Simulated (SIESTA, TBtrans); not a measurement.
# Transport through 2 layers of Ni in Cu(100), on the host's in-plane sites (relaxed at zero bias, lead layers held)

Which level of theory is enough for the transmission of 2 layers of Ni in Cu(100), on the host's in-plane sites (relaxed at zero bias, lead layers held)? The current runs along the third cell vector; the first and last atoms are layers of the leads.

Calculated with SIESTA 5.4.2 and TBtrans 5.4.2; PBE, numerical atomic orbitals (DZP), PseudoDojo norm-conserving files converted to PSML; other levels are named step by step, in the first sound run; inputs show where later runs differ.

In doubt: a PseudoDojo file used here is known to give poor structures and forces, which bears on pressures, cells, forces and phonons.

**1. Set-up**

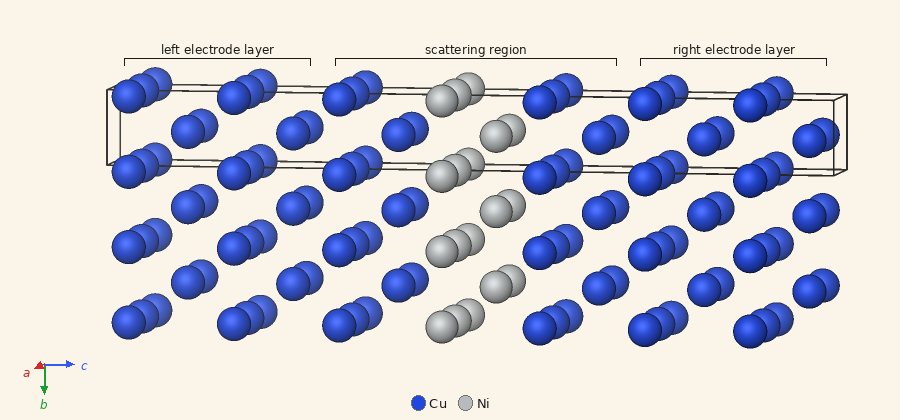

The cell as given, from the side, with the c axis across the page (copper blue, nickel light grey). 2×3×1 cells are drawn. Some periodic images of atoms are drawn too.

The cell holds 14 atoms: 12 Cu and 2 Ni. Cell: a = 2.574 Å, b = 2.574 Å, c = 25.132 Å, α = 90.0°, β = 90.0°, γ = 90.0°. Regions: left electrode layer, 4 atoms (4 Cu); scattering region, 6 atoms (4 Cu and 2 Ni); right electrode layer, 4 atoms (4 Cu). The structure's axis is c.

**2. Relaxation with the leads held**

The cell was put together by a script, and a conductance hangs on how the channel binds, so the channel relaxes first, in a cell of fixed length. The input lists the atoms that are held; the electrode layers are among them, since they must match the electrode run.

RELAX.fdf

```
SystemLabel RELAX
NumberOfAtoms 14
NumberOfSpecies 2
%block ChemicalSpeciesLabel
  1 29 Cu
  2 28 Ni
%endblock ChemicalSpeciesLabel
LatticeConstant 1.0 Ang
%block LatticeVectors
  2.573869 0.000000 0.000000
  0.000000 2.573869 0.000000
  0.000000 0.000000 25.131738
%endblock LatticeVectors
AtomicCoordinatesFormat Ang
%block AtomicCoordinatesAndAtomicSpecies
  0.000000 0.000000 0.910000 1
  1.286934 1.286934 2.730000 1
  0.000000 0.000000 4.550000 1
  1.286934 1.286934 6.370000 1
  0.000000 0.000000 8.190000 1
  1.286934 1.286934 10.010000 1
  0.000000 0.000000 11.742934 2
  1.286934 1.286934 13.388803 2
  0.000000 0.000000 15.121738 1
  1.286934 1.286934 16.941738 1
  0.000000 0.000000 18.761738 1
  1.286934 1.286934 20.581738 1
  0.000000 0.000000 22.401738 1
  1.286934 1.286934 24.221738 1
%endblock AtomicCoordinatesAndAtomicSpecies
%block DM.InitSpin
  7 0.70
  8 0.70
%endblock DM.InitSpin
XC.Functional GGA
XC.Authors PBE
PAO.BasisSize DZP
PAO.EnergyShift 0.01 Ry
PAO.SplitNorm 0.15
Mesh.Cutoff 200 Ry
ElectronicTemperature 1200 K
Spin polarized
MaxSCFIterations 100
SCF.MustConverge false
SCF.DM.Tolerance 0.001
SCF.H.Tolerance 0.01 eV
SCF.Mixer.Method Pulay
SCF.Mixer.Weight 0.1
SCF.Mixer.History 8
WriteMullikenPop 1
%block kgrid.MonkhorstPack
  4 0 0 0.0
  0 4 0 0.0
  0 0 1 0.0
%endblock kgrid.MonkhorstPack
Diag.ParallelOverK true
MD.TypeOfRun Broyden
MD.Steps 14
MD.MaxForceTol 0.1 eV/Ang
MD.MaxDispl 0.15 Ang
Geometry.Must.Converge false
WriteForces true
WriteMDXmol true
%block Geometry.Constraints
  atom [1 -- 4]
  atom [11 -- 14]
%endblock Geometry.Constraints
```

Started as:

```console
> OMP_NUM_THREADS=1 mpirun -n 4 siesta RELAX.fdf > relax.out
```

Output:

```text
[set-up: chosen lines alone; mixer, timer, moment and ruler lines and repeats of a warning are left out throughout]
                           *  WELCOME TO SIESTA  *
reinit: Reading from file RELAX.fdf
reinit: System Label: RELAX
Semicore shell(s) with  8 electrons included in the valence for Cu
Semicore shell(s) with  8 electrons included in the valence for Ni
%block PAO.Basis                 # Define Basis set
# WARNING: This information might be incomplete!
Cu                    5                    # Species label, number of l-shells
 n=3   0   1                         # n, l, Nzeta
   2.152
   1.000
 n=4   0   2                         # n, l, Nzeta
   6.292      4.520
   1.000      1.000
 n=3   1   1                         # n, l, Nzeta
   2.384
   1.000
 n=4   1   1                         # n, l, Nzeta
   6.292
   1.000
 n=3   2   2                         # n, l, Nzeta
   4.057      2.474
   1.000      1.000
Ni                    5                    # Species label, number of l-shells
 n=3   0   1                         # n, l, Nzeta
   2.208
   1.000
 n=4   0   2                         # n, l, Nzeta
   6.167      4.453
   1.000      1.000
 n=3   1   1                         # n, l, Nzeta
   2.442
   1.000
 n=4   1   1                         # n, l, Nzeta
   6.167
   1.000
 n=3   2   2                         # n, l, Nzeta
   3.774      2.322
   1.000      1.000
%endblock PAO.Basis
siesta: System type = bulk
initatomlists: Number of atoms, orbitals, and projectors:     14   266   252
redata: Spin configuration                          = collinear
redata: Mesh Cutoff                                 =   200.0000 Ry
redata: Max. number of SCF Iter                     =      100
Total number of electrons:   264.000000
siesta: k-grid: Number of k-points = 11
  [ 1 -- 4 ]
  [ 11 -- 14 ]
                        Begin Broyden opt. move =      0
Attempting to read DM from file... Failed...
InitMesh: MESH = 24 x 24 x 216 = 124416
InitMesh: Mesh cutoff (required, used) =   200.000   204.157 Ry
[...]
iscf     Eharris(eV)        E_KS(eV)     FreeEng(eV)     dDmax    Ef(eV) dHmax(eV)
   scf:    1   -68707.270015   -70266.500163   -70267.198853  1.246994  3.499310222.707482
   scf:    2   124412.629797    -9189.769349    -9189.923498 13.567044  9.699878**********
   scf:    3   -78816.429221   -70317.074492   -70317.471926 13.965734  2.212024250.260226
   scf:    4   -70035.303251   -70835.325828   -70835.666180  0.603407  1.140194 94.937349
   scf:    5   -71002.536985   -70967.950436   -70968.243673  0.174478  0.291713 58.519422
   scf:    6   -69932.810166   -70714.506642   -70714.814409  0.393983 -0.478434179.883620
   scf:    7   -69033.024235   -69980.443768   -69980.812633  0.265459  0.156351328.385208
   scf:    8   -71376.878597   -70936.437168   -70936.717850  0.378167 -0.780175 97.890394
   scf:    9   -70985.287048   -70961.895625   -70962.167696  0.020847 -0.823425 83.082928
   scf:   10   -71028.215496   -71028.229098   -71028.419820  0.140237 -1.115982  1.871391
   scf:   11   -71027.935024   -71028.156366   -71028.338520  0.009176 -1.155128  4.013226
   scf:   12   -71028.348495   -71028.291923   -71028.480378  0.006485 -1.143117  1.727142
[... 40 or more further cycles, with the geometry moves between them ...]
   scf:    3   -74715.365193   -70992.759770   -70992.893022 36.451965 -1.443883 58.463779
   scf:    4   -71039.126674   -71023.455425   -71023.611520  0.055180 -1.395542 22.996634
   scf:    5   -71027.393383   -71025.596069   -71025.758214  0.009770 -1.359955 17.201483
   scf:    6   -71028.964039   -71027.584672   -71027.760491  0.012964 -1.312605  9.082205
   scf:    7   -71028.253841   -71027.947634   -71028.128541  0.003798 -1.299569  6.632617
   scf:    8   -71028.435593   -71028.233036   -71028.420338  0.004558 -1.283940  3.743802
   scf:    9   -71028.363838   -71028.306741   -71028.496940  0.002040 -1.276563  2.373337
   scf:   10   -71028.341306   -71028.354644   -71028.550326  0.003753 -1.263385  0.174258
   scf:   11   -71028.355856   -71028.355388   -71028.550677  0.000449 -1.263249  0.024715
   scf:   12   -71028.355545   -71028.355476   -71028.550681  0.000114 -1.263301  0.019877
   scf:   13   -71028.355339   -71028.355412   -71028.550684  0.000067 -1.263268  0.012687
   scf:   14   -71028.355496   -71028.355455   -71028.550685  0.000051 -1.263362  0.008001
SCF Convergence by DM+H criterion
max |DM_out - DM_in|         :     0.0000514809
max |H_out - H_in|      (eV) :     0.0080014180
SCF cycle converged after 14 iterations
[...]
siesta: E_KS(eV) =           -71028.3555
[...]
Max    0.066141    constrained
[...]
outcoor: Relaxed atomic coordinates (Ang):
[...]
siesta: Final energy (eV):
siesta:  Band Struct. =   -9727.261508
siesta:       Kinetic =   32693.941867
siesta:       Hartree =   21191.381048
siesta:         Edftu =       0.000000
siesta:       Eso     =       0.000000
siesta:    Ext. field =       0.000000
siesta:         Exch. =   -8333.623002
siesta:         Corr. =    -443.639515
siesta:     Bulk bias =       0.000000
siesta:   Exch.-corr. =   -8777.262518
siesta:  Ion-electron =  -75725.324297
siesta:       Ion-ion =  -40411.091556
siesta:       Ekinion =       0.000000
siesta: D3 dispersion =       0.000000
siesta:         Total =  -71028.355455
siesta:         Fermi =      -1.263362
[...]
WARNING: BASIS_ENTHALPY and BASIS_HARRIS_ENTHALPY files are deprecated. They will be removed in future releases.
[...]
Mulliken Atomic Populations:
Atom #   charge [q] valence [e]      Sz [e]  Species
     1    -0.000003   19.000003   -0.004455  Cu
     2    -0.000195   19.000195   -0.004300  Cu
     3     0.000053   18.999947   -0.004709  Cu
     4     0.001609   18.998391   -0.006866  Cu
     5     0.013055   18.986945   -0.011444  Cu
     6    -0.154252   19.154252   -0.027010  Cu
     7     0.139735   17.860265    0.312544  Ni
     8     0.139763   17.860237    0.312536  Ni
     9    -0.154292   19.154292   -0.027004  Cu
    10     0.013069   18.986931   -0.011447  Cu
    11     0.001620   18.998380   -0.006867  Cu
    12     0.000039   18.999961   -0.004709  Cu
    13    -0.000195   19.000195   -0.004301  Cu
    14    -0.000004   19.000004   -0.004456  Cu
-------------------------------------------
 Total    -0.000000                0.507512
[...]
Job completed
Job completed
```

Run time: 65 s. Hardware: 4 MPI ranks of Arm Neoverse V1, shared host; peak memory 0.81 GiB.

The steps of the relaxation:

```
step  energy less that of the first step (eV)
   1                                   0.0000
   2                                  -0.0016
   3                                   0.0019
```

The atoms that moved most (Å):

```
atom     dx     dy      dz  length
 Cu6  0.000  0.000  -0.027   0.027
 Cu9  0.000  0.000   0.027   0.027
Cu10  0.000  0.000  -0.009   0.009
 Cu5  0.000  0.000   0.009   0.009
```

The relaxed structure:

```xyz
14
Lattice="2.5739 0.0000 0.0000 0.0000 2.5739 0.0000 0.0000 0.0000 25.1317" Properties=species:S:1:pos:R:3 pbc="T T T"
Cu    0.0000    0.0000    0.9100
Cu    1.2869    1.2869    2.7300
Cu    0.0000    0.0000    4.5500
Cu    1.2869    1.2869    6.3700
Cu    0.0000    0.0000    8.1986
Cu    1.2869    1.2869    9.9827
Ni    0.0000    0.0000   11.7419
Ni    1.2869    1.2869   13.3900
Cu    0.0000    0.0000   15.1491
Cu    1.2869    1.2869   16.9331
Cu    0.0000    0.0000   18.7617
Cu    1.2869    1.2869   20.5817
Cu    0.0000    0.0000   22.4017
Cu    1.2869    1.2869   24.2217
```

Numbers from this step:

- free energy: -71028.5507 eV
- Fermi energy: -1.263 eV
- orbitals: 266
- largest force component on a free atom: 0.06614 eV/Å
- geometry steps: 4

Mulliken moment by atom:

```
atom  Mulliken moment (μB)
 Cu1                -0.004
 Cu2                -0.004
 Cu3                -0.004
 Cu4                -0.007
 Cu5                -0.011
 Cu6                -0.027
 Ni7                 0.312
 Ni8                 0.312
 Cu9                -0.027
Cu10                -0.011
Cu11                -0.007
Cu12                -0.004
Cu13                -0.004
Cu14                -0.004
```

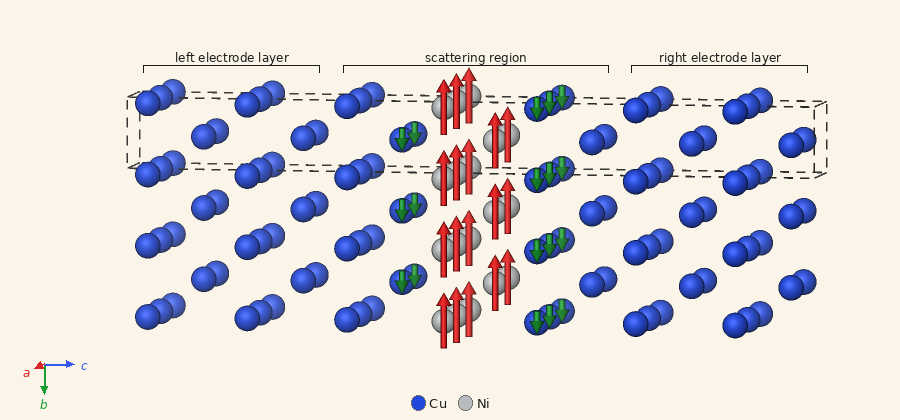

Mulliken moment as arrows, the longest 0.312 μB. Up and down stand for the sign. Arrows give size and sign along the axis of quantisation, drawn up and down the page. Each arrow also spans its atom, so small moments look longer than they are. The two directions have two colours. 2×3×1 cells are drawn. Some periodic images of atoms are drawn too.

The path lists 3 of the run's 4 geometries; the energy of the last one is missing from the table. From the first geometry to the last the energy changes by -0.00865 eV.

**3. One principal layer of the lead**

This step: PBE, numerical atomic orbitals (DZP), PseudoDojo norm-conserving files converted to PSML; periodic bulk run (SIESTA 5.4.2).

System of this step: principal layer of the lead. The cell holds 4 atoms: 4 Cu. Its edges and angles: a = 2.574 Å, b = 2.574 Å, c = 7.280 Å, α = 90.0°, β = 90.0°, γ = 90.0°. The structure's axis is c.

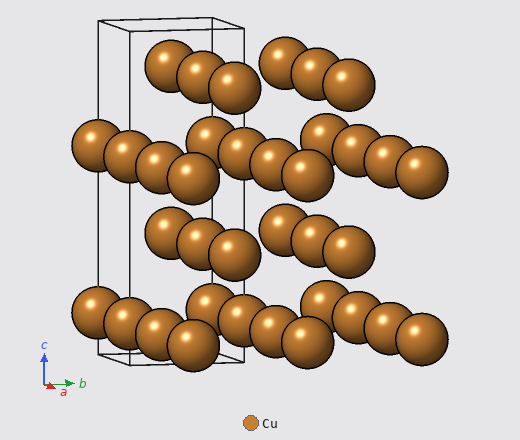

The cell of this step (copper orange). 3×2×1 cells are drawn. Some periodic images of atoms are drawn too.

First the electrode alone: a periodic run of one principal layer, saved for the self-energies. Its Fermi level is the reference for all that follows.

ELEC.fdf

```
SystemLabel ELEC
NumberOfAtoms 4
NumberOfSpecies 2
%block ChemicalSpeciesLabel
  1 29 Cu
  2 28 Ni
%endblock ChemicalSpeciesLabel
LatticeConstant 1.0 Ang
%block LatticeVectors
  2.573869 0.000000 0.000000
  0.000000 2.573869 0.000000
  0.000000 0.000000 7.280000
%endblock LatticeVectors
AtomicCoordinatesFormat Ang
%block AtomicCoordinatesAndAtomicSpecies
  0.000000 0.000000 0.910000 1
  1.286934 1.286934 2.730000 1
  0.000000 0.000000 4.550000 1
  1.286934 1.286934 6.370000 1
%endblock AtomicCoordinatesAndAtomicSpecies
%block DM.InitSpin
%endblock DM.InitSpin
XC.Functional GGA
XC.Authors PBE
PAO.BasisSize DZP
PAO.EnergyShift 0.01 Ry
PAO.SplitNorm 0.15
Mesh.Cutoff 300 Ry
ElectronicTemperature 300 K
Spin polarized
MaxSCFIterations 200
SCF.MustConverge true
SCF.DM.Tolerance 0.0001
SCF.H.Tolerance 0.001 eV
SCF.Mixer.Method Pulay
SCF.Mixer.Weight 0.05
SCF.Mixer.History 10
WriteMullikenPop 1
%block kgrid.MonkhorstPack
  10 0 0 0.0
  0 10 0 0.0
  0 0 14 0.0
%endblock kgrid.MonkhorstPack
Diag.ParallelOverK true
TS.HS.Save true
TS.DE.Save true
```

Started as:

```console
> OMP_NUM_THREADS=1 mpirun -n 4 siesta ELEC.fdf > periodic.lead.out
```

Output:

```text
[set-up: chosen lines alone; mixer, timer, moment and ruler lines and repeats of a warning are left out throughout]
                           *  WELCOME TO SIESTA  *
reinit: Reading from file ELEC.fdf
*** WARNING:  FDF module: fdf_read: block DM.InitSpin is empty...
reinit: System Label: ELEC
Semicore shell(s) with  8 electrons included in the valence for Cu
Semicore shell(s) with  8 electrons included in the valence for Ni
%block PAO.Basis                 # Define Basis set
# WARNING: This information might be incomplete!
Cu                    5                    # Species label, number of l-shells
 n=3   0   1                         # n, l, Nzeta
   2.152
   1.000
 n=4   0   2                         # n, l, Nzeta
   6.292      4.520
   1.000      1.000
 n=3   1   1                         # n, l, Nzeta
   2.384
   1.000
 n=4   1   1                         # n, l, Nzeta
   6.292
   1.000
 n=3   2   2                         # n, l, Nzeta
   4.057      2.474
   1.000      1.000
Ni                    5                    # Species label, number of l-shells
 n=3   0   1                         # n, l, Nzeta
   2.208
   1.000
 n=4   0   2                         # n, l, Nzeta
   6.167      4.453
   1.000      1.000
 n=3   1   1                         # n, l, Nzeta
   2.442
   1.000
 n=4   1   1                         # n, l, Nzeta
   6.167
   1.000
 n=3   2   2                         # n, l, Nzeta
   3.774      2.322
   1.000      1.000
%endblock PAO.Basis
siesta: System type = bulk
initatomlists: Number of atoms, orbitals, and projectors:      4    76    72
redata: Spin configuration                          = collinear
redata: Mesh Cutoff                                 =   300.0000 Ry
redata: Max. number of SCF Iter                     =      200
Total number of electrons:    76.000000
siesta: k-grid: Number of k-points = 760
Attempting to read DM from file... Failed...
InitMesh: MESH = 30 x 30 x 80 = 72000
InitMesh: Mesh cutoff (required, used) =   300.000   333.748 Ry
[...]
iscf     Eharris(eV)        E_KS(eV)     FreeEng(eV)     dDmax    Ef(eV) dHmax(eV)
   scf:    1   -20458.985975   -20577.881684   -20577.889031  0.927116  3.746215 26.729476
   scf:    2   -20609.999254   -20594.457319   -20594.463731  0.179777  2.907721 22.420619
   scf:    3   -20644.184791   -20633.299508   -20633.303288  0.623145 -0.864593  0.222899
   scf:    4   -20633.321980   -20633.315168   -20633.318667  0.010739 -0.843654  0.258541
   scf:    5   -20633.312623   -20633.315397   -20633.318453  0.031576 -1.021908  0.202466
   scf:    6   -20633.315835   -20633.317989   -20633.321315  0.011769 -1.014779  0.039898
   scf:    7   -20633.319214   -20633.318678   -20633.321918  0.006318 -1.051118  0.033907
mix: Pulay -- inversion failed, > SVD [rank/size] 4 / 6
   scf:    8   -20633.318842   -20633.318786   -20633.322004  0.000553 -1.045868  0.001051
   scf:    9   -20633.318790   -20633.318788   -20633.322004  0.000086 -1.046088  0.000132
SCF Convergence by DM+H criterion
max |DM_out - DM_in|         :     0.0000864785
max |H_out - H_in|      (eV) :     0.0001318020
SCF cycle converged after 9 iterations
[...]
siesta: E_KS(eV) =           -20633.3188
[...]
Max    0.000013    constrained
[...]
siesta: Final energy (eV):
siesta:  Band Struct. =   -2792.903386
siesta:       Kinetic =    9460.153674
siesta:       Hartree =    6201.594819
siesta:         Edftu =       0.000000
siesta:       Eso     =       0.000000
siesta:    Ext. field =       0.000000
siesta:         Exch. =   -2409.182096
siesta:         Corr. =    -127.742722
siesta:     Bulk bias =       0.000000
siesta:   Exch.-corr. =   -2536.924819
siesta:  Ion-electron =  -22032.941791
siesta:       Ion-ion =  -11725.200672
siesta:       Ekinion =       0.000000
siesta: D3 dispersion =       0.000000
siesta:         Total =  -20633.318788
siesta:         Fermi =      -1.046088
[...]
WARNING: BASIS_ENTHALPY and BASIS_HARRIS_ENTHALPY files are deprecated. They will be removed in future releases.
[...]
Mulliken Atomic Populations:
Atom #   charge [q] valence [e]      Sz [e]  Species
     1    -0.000001   19.000001    0.000000  Cu
     2     0.000001   18.999999    0.000000  Cu
     3    -0.000001   19.000001    0.000000  Cu
     4     0.000001   18.999999    0.000000  Cu
-------------------------------------------
 Total    -0.000000                0.000000
[...]
Job completed
Job completed
```

Run time: 23 s. Hardware: 4 MPI ranks; peak memory 0.72 GiB.

This step gave:

- free energy: -20633.3220 eV
- Fermi energy: -1.046 eV
- orbitals: 76
- largest coupling past the next principal layer: 0 eV

The Mulliken moment vanishes on all atoms.

SIESTA lists orbital radii in bohr. The longest on the lead's atoms, 6.29 bohr, is 3.33 Å, so two such orbitals overlap up to 6.66 Å; the nearest atoms of layers two apart are 9.28 Å apart. The projectors of the pseudopotentials let the Hamiltonian reach a little farther than the overlap.

The open system couples each principal layer to its neighbours alone. The stored Hamiltonian has no element past the next layer.

(Part 1 of 3 ends here.)

[Logs are printed without paths, hosts, clocks, repeated set-up lines and the standing remarks that a program may print on its own settings, such as how far it seeks lower states.]

[Hosts, paths, dates, database ids (printed as entryN), source tags and the programs' standing remarks are cut or masked in the printed files.]

[The hand estimate by Mott's formula is printed only where it lies within 25 % of the full integral.]
